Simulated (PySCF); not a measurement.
**C$_{6}$H$_{11}$Ga (SMILES C=[CH][Ga]1[CH2]CC[CH2]1): density, localisation and related maps**

```xyz
18

C     2.6805   -1.7774    1.5708
C     2.5931   -0.7570    0.7244
Ga    0.7498   -0.0700    0.1713
C    -1.1440   -0.6630    0.7303
C    -1.9400    0.5356    0.1957
C    -1.4094    0.9829   -1.1813
C     0.0623    1.4099   -1.0931
H     3.6230   -2.1929    1.9075
H     1.7918   -2.2515    1.9728
H     3.5118   -0.3096    0.3454
H    -1.3247   -0.8033    1.7998
H    -1.4689   -1.5810    0.2270
H    -3.0045    0.2992    0.1092
H    -1.8394    1.3768    0.8903
H    -2.0355    1.7959   -1.5604
H    -1.5027    0.1383   -1.8731
H     0.5133    1.4616   -2.0881
H     0.1346    2.4118   -0.6543
```

Geometry: GFN2-xTB.

Method: PySCF 2.14.0, PBE0/def2-SVPD, SCF density, gas phase.

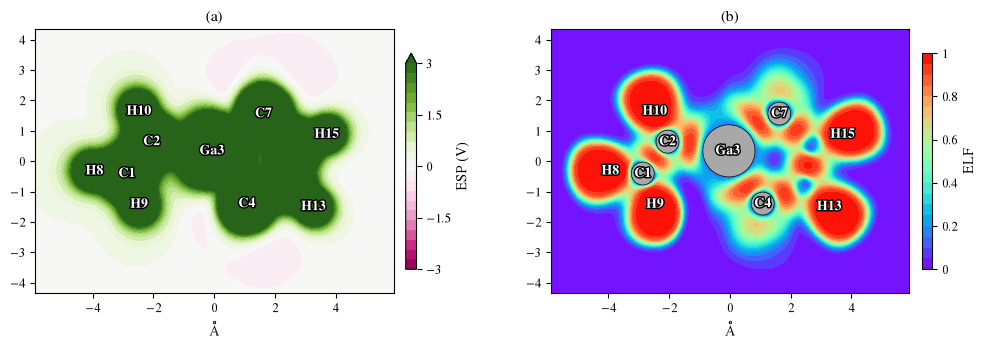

Figure 1. (a) molecular electrostatic potential; (b) ELF on the plane of atoms Ga3, C2 and H10. Grey discs cover the atomic cores in the ELF map.

> What does the map show?

Atoms in the plane: C, Ga and H. C–C (1.33 Å): the ELF peaks at about 0.90 between the atoms (a multiple bond). C–Ga (2.04 Å): the ELF peaks at about 0.95 in the valence shell of C, 0.7 Å from its nucleus, and is about 0.65 at the midpoint. C–H (1.08 Å): the ELF climbs to about 1 towards the hydrogen, as it does in any bond to H (a covalent bond by its length). In this plane, outside the dense part of the molecule, the potential is most negative (−0.3 V) near C7.

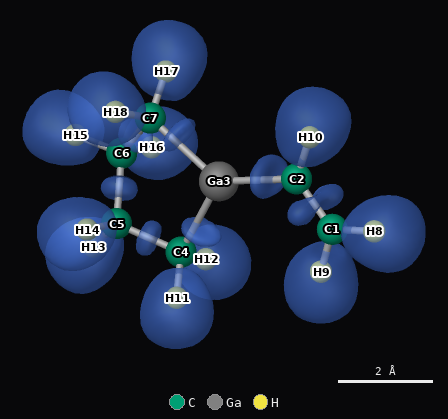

Figure 2. Isosurface of the ELF at 0.85 (blue), seen at a tilt. Core shells and regions of very low density are left out.

> Describe the localisation domains.

The ELF exceeds this value in four regions between bonded C–C atoms (shared pairs), eleven regions around hydrogen nuclei and three lobes of the valence shell of C pointing towards Ga (polar bonds).

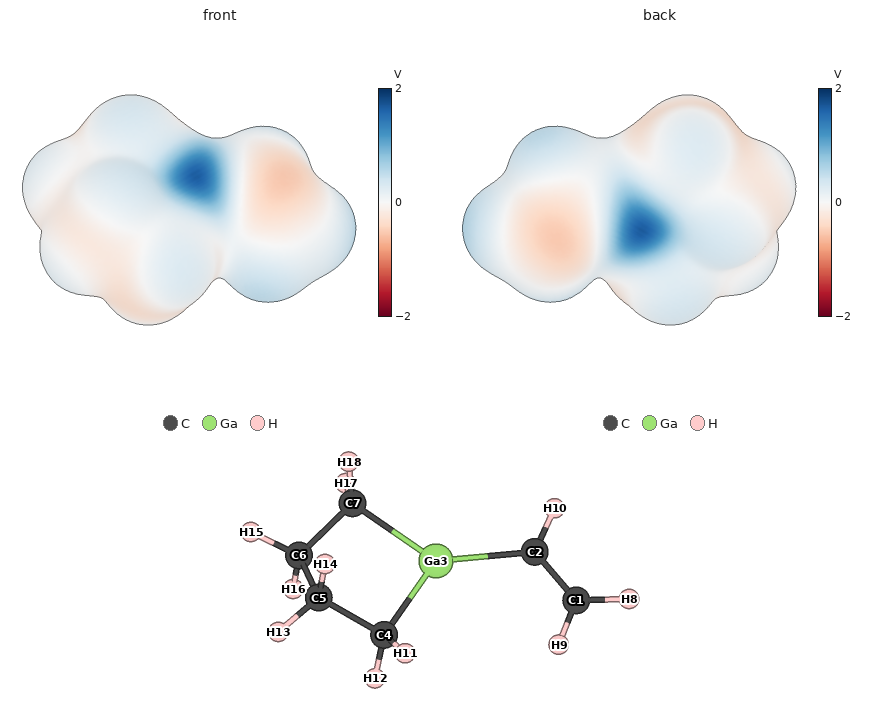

Figure 3. The electrostatic potential painted on the density surface at 0.001 e/bohr³, seen from the front and from behind; red is negative and blue positive. The bare structure is drawn below in the same view.

> Where is the surface potential most negative and most positive?

The most negative region (about −0.5 V, or −12 kcal/mol for a unit charge) lies over the π face of C1 and C2, the most positive (about +1.6 V, or +37 kcal/mol for a unit charge) over Ga3.

> What dipole moment does the calculation give?

Its dipole moment is 0.49 D.

The TDDFT PBE0/def2-SVPD run behind this (18 atoms in its input) took 97 s of wall time on one thread of Arm Neoverse N1, with a peak memory of 1 GiB. The host was shared, so the time is rough.
